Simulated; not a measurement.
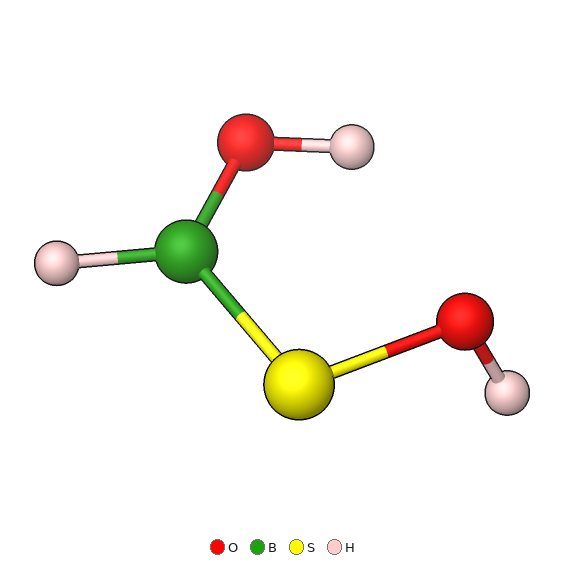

The computed structure is the end point of a PBE0-D4/def2-TZVP optimisation. No frequency run is at hand to confirm it as a minimum.

**Count the atoms of each element.**

BH₃O₂S, 7 atoms: 1 boron, 3 hydrogen, 2 oxygen and 1 sulfur.

**Give the symmetry (Schoenflies symbol).**

C1.

**How many sets of symmetry-equivalent atoms are there?**

7: 1 O, 1 B, 1 S, 1 O, 1 H, 1 H, 1 H.

**How many bonds of each kind are drawn?**

2 O–H, 1 B–O, 1 B–S, 1 B–H, 1 O–S. Sticks follow a distance rule.

The parts below concern this one geometry. Atoms keep their numbers from picture to picture.

## Geometry

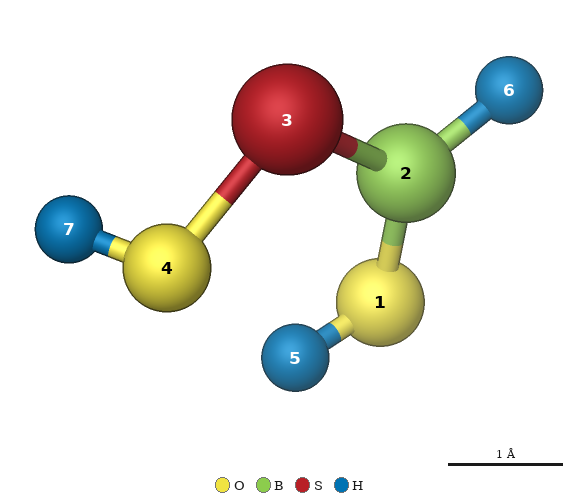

Numbered structure. No frequency run is at hand to confirm it as a minimum.

**How are the neighbours of atom 3 arranged?**

S3 has 2 neighbours (B2 at 1.80, O4 at 1.68 Å); the arrangement is bent.

**How are the neighbours of atom 4 arranged?**

O4 has 2 neighbours (S3 at 1.68, H7 at 0.96 Å); the arrangement is bent.

**What is the geometry at O1?**

O1 has 2 neighbours (B2 at 1.35, H5 at 0.97 Å); the arrangement is bent.

**Describe the coordination of atom 2.**

B2 has 3 neighbours (O1 at 1.35, S3 at 1.80, H6 at 1.19 Å); the arrangement is trigonal planar.

**What is the dihedral angle O1–B2–S3–O4?**

0° in size, that is syn (eclipsed).

## Electronic properties

No frequency run is at hand to confirm it as a minimum. Properties computed with RKS PBE0-D4/def2-TZVPP.

Computed properties:

- HOMO energy (Kohn–Sham orbital): −7.52 eV
- LUMO energy (Kohn–Sham orbital): −1.09 eV
- HOMO–LUMO gap: 6.43 eV
- dispersion correction: −9.7 kJ/mol

## Dipole moment

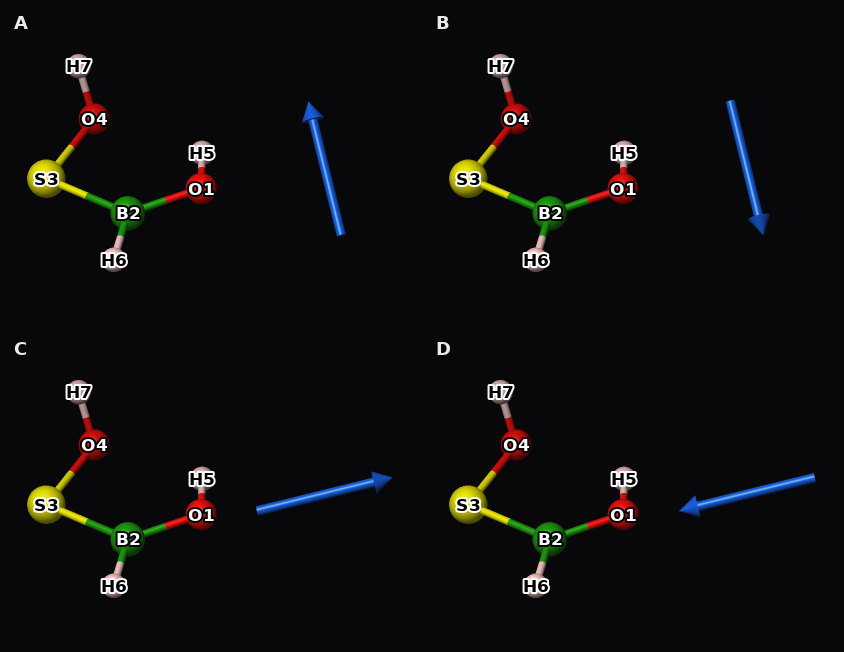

The same molecule four times, each with an arrow. No frequency run is at hand to confirm it as a minimum. Method: RKS PBE0-D4/def2-TZVP.

**Which arrow points along the dipole moment, from the negative to the positive end?**

A. The dipole moment is 2.09 D; it points from the side of H6 to the side of H7 (the outermost atoms at the two ends).

## Charges

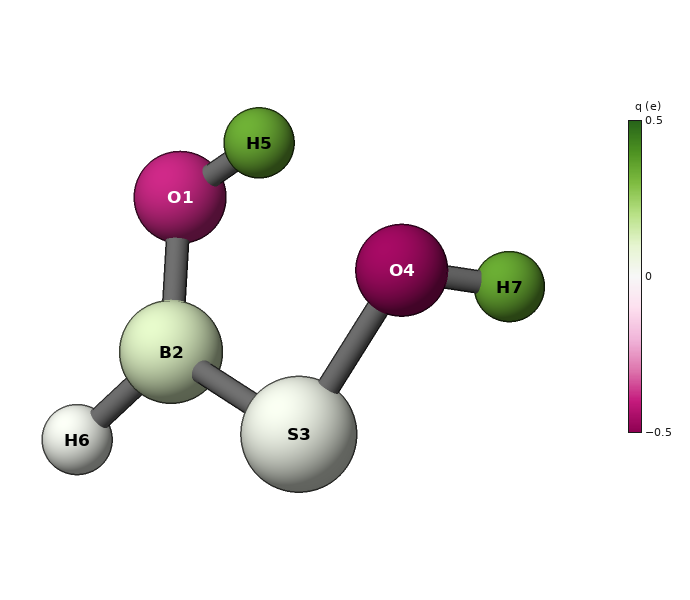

Atoms are coloured by their Mulliken charges. No frequency run is at hand to confirm it as a minimum. Level of theory: RKS PBE0-D4/def2-TZVP.

Give the Mulliken charges atom by atom.

```
atom  value (e)
  O1      −0.38
  B2       0.11
  S3       0.03
  O4      −0.46
  H5       0.34
  H6       0.02
  H7       0.34
```

Mulliken values depend strongly on the basis set and can even reverse the polarity of a bond.

Wall-clock times with 7 atoms in the input: PBE0-D4/def2-TZVPP, 2.6 s; PBE0-D4/def2-TZVP, 29 s. They ran on 2 threads of Arm Neoverse V1. Launch command: `dft run in.yaml --threads 2 --pin off --events-out ev --progress --plain --max-ram 4352MiB`. Each time covers all that its run computed. The hosts were shared, and the program was a development build.
